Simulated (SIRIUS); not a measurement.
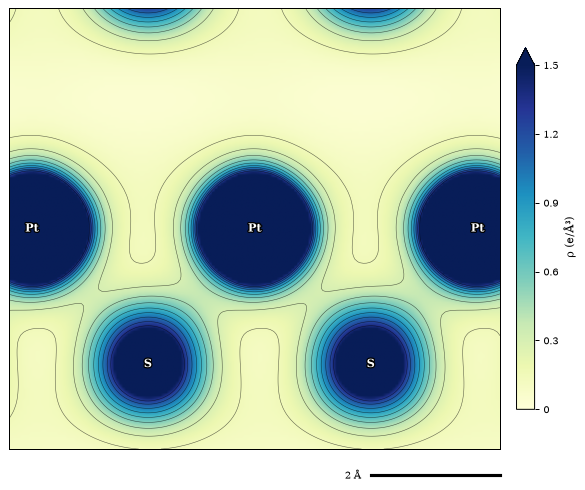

The picture shows: PtS. Electron density on the (011) plane of the conventional cell.

Space group P1; a generated structure, not necessarily the stable one; built by placing these elements on a known structure type; not relaxed (largest force 0.4 eV/Å).

Level of theory: Kohn-Sham DFT of a periodic cell, PBE, all-electron FP-LAPW (SIRIUS).

Input

```
{
  "control": {
    "processing_unit": "cpu",
    "std_evp_solver_name": "lapack",
    "gen_evp_solver_name": "lapack",
    "verbosity": 2,
    "print_forces": true,
    "ortho_rf": true,
    "use_second_variation": true,
    "rmt_max": 3.0,
    "num_bands_to_print": 24,
    "save_wf": true
  },
  "parameters": {
    "electronic_structure_method": "full_potential_lapwlo",
    "xc_functionals": ["XC_GGA_X_PBE", "XC_GGA_C_PBE"],
    "core_relativity": "dirac",
    "valence_relativity": "iora",
    "num_fv_states": 32,
    "smearing": "fermi_dirac",
    "smearing_width": 0.0018374661,
    "pw_cutoff": 20,
    "gk_cutoff": 3.69,
    "lmax_apw": 11,
    "lmax_rho": 8,
    "lmax_pot": 8,
    "num_mag_dims": 0,
    "auto_rmt": 0,
    "ngridk": [9, 9, 8],
    "shiftk": [0, 0, 0],
    "num_dft_iter": 80,
    "energy_tol": 1e-07,
    "density_tol": 1e-05,
    "use_symmetry": true
  },
  "settings": {"tol_ne": 1e-10},
  "iterative_solver": {"type": "exact"},
  "mixer": {"type": "anderson", "beta": 0.5, "max_history": 8},
  "unit_cell": {
    "lattice_vectors": [[6.6683923784, 0.0, 0.0], [-3.3341961892, 5.7749972165, 0.0], [0.0, 0.0, 6.5080205818]],
    "atom_types": ["Pt", "S"],
    "atom_files": {"Pt": "Pt.json", "S": "S.json"},
    "atoms": {"Pt": [[0.009537, 0.003698, -0.01536]], "S": [[0.649473, 0.328914, 0.506118]]}
  }
}
```

Command:

```sh
OMP_NUM_THREADS=1 sirius.scf --input=sirius_start.json --output=start.json
OMP_NUM_THREADS=1 sirius.scf --input=sirius.json --output=output.json --task=1
```

Below, planes, directions and counts refer to the conventional cell (a = 3.44 Å, b = 3.53 Å, c = 3.53 Å, α = 120.00°, β = 90.00°, γ = 90.00°).

### Interpret the plot.

- The section cuts through Pt and S sites.
- Pt–S (2.67 Å): ρ at the midpoint is about 0.38 e/Å³.
- Pt–S (2.76 Å): ρ at the midpoint is about 0.31 e/Å³.
- Between the atoms the lowest density in this plane is 0.04 e/Å³.

The PBE single point behind this (2 atoms in its input) took 6.7 min of wall time on one thread of Arm Neoverse V1. The host was shared, so the time is rough.
